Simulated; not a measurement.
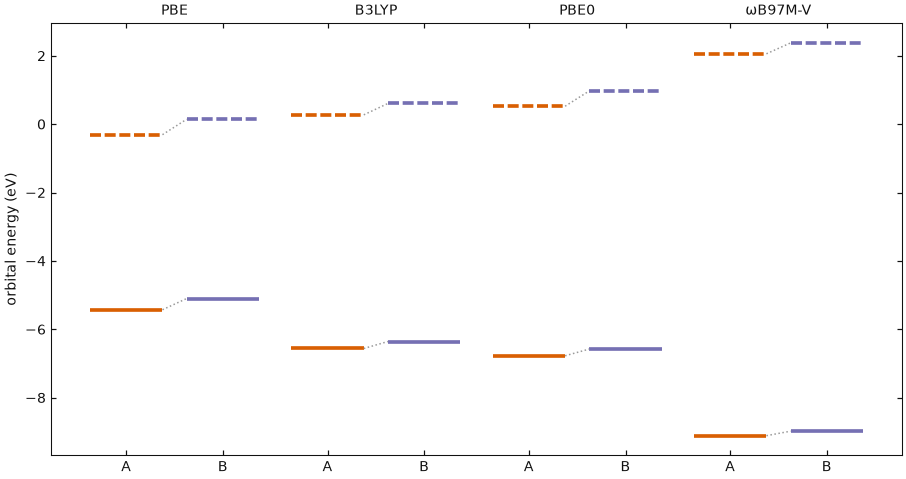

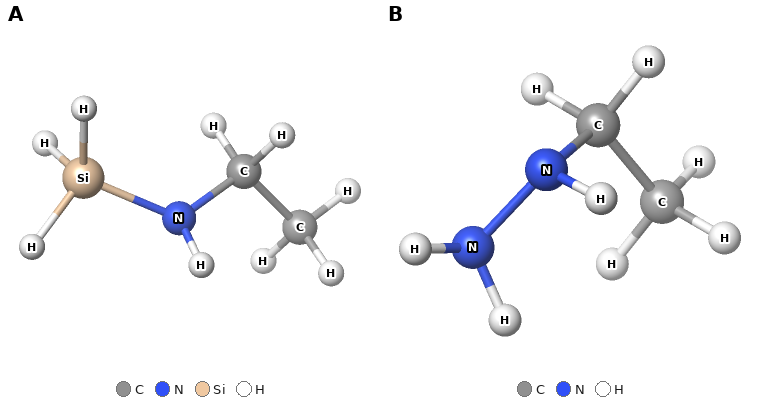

One change: A, C₂H₉NSi (SMILES CCN[SiH3]), becomes B, C₂H₈N₂ (SMILES CCNN). SiH₃ on N is replaced by NH₂. HOMO (solid) and LUMO (dashed) computed in def2-TZVPP at PBE0-D4/def2-TZVP geometries, both minima by their frequencies, gas phase. Empty levels above zero depend strongly on the basis.

What does the change do to HOMO and LUMO?

PBE: the HOMO rises by 0.33 eV, the LUMO rises by 0.45 eV, and the separation goes from 5.12 to 5.24 eV. B3LYP: the HOMO rises by 0.20 eV, the LUMO rises by 0.33 eV, and the separation goes from 6.83 to 6.96 eV. PBE0: the HOMO rises by 0.20 eV, the LUMO rises by 0.45 eV, and the separation goes from 7.30 to 7.55 eV. ωB97M-V: the HOMO rises by 0.13 eV, the LUMO rises by 0.32 eV, and the separation goes from 11.17 to 11.36 eV.

Do the functionals agree on the effect?

They agree on the direction for both levels; the HOMO shift lies between 0.13 and 0.33 eV and the LUMO shift between 0.32 and 0.45 eV, while the separations themselves differ by up to 6.1 eV between functionals.

Note: one conformer of each flexible molecule.
